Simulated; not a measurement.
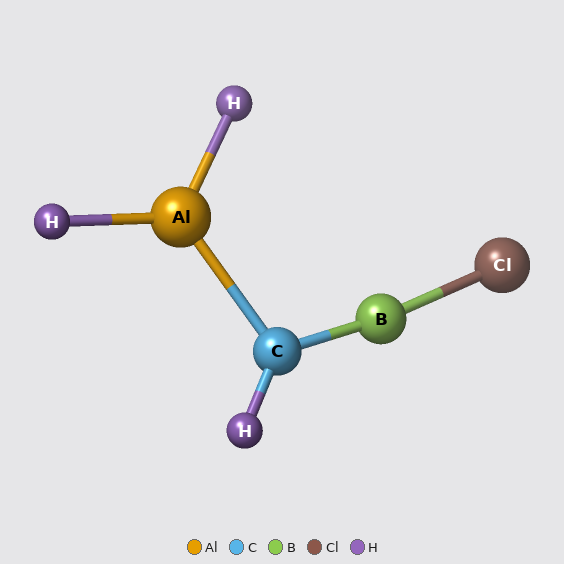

The computed structure is the end point of a PBE0-D4/def2-TZVP optimisation. No frequency run is at hand to confirm it as a minimum. Method: RKS PBE0-D4/def2-TZVPP.

Predict the main results.

The species is CH₃AlBCl.
- HOMO energy (Kohn–Sham orbital): −7.13 eV
- LUMO energy (Kohn–Sham orbital): −1.12 eV
- HOMO–LUMO gap: 6.00 eV
- dispersion correction: −13.1 kJ/mol

The PBE0-D4/def2-TZVPP run behind this (7 atoms in its input) needed 2.4 s (wall time) on 2 threads of Arm Neoverse V2. The host was shared, and the program was a development build.
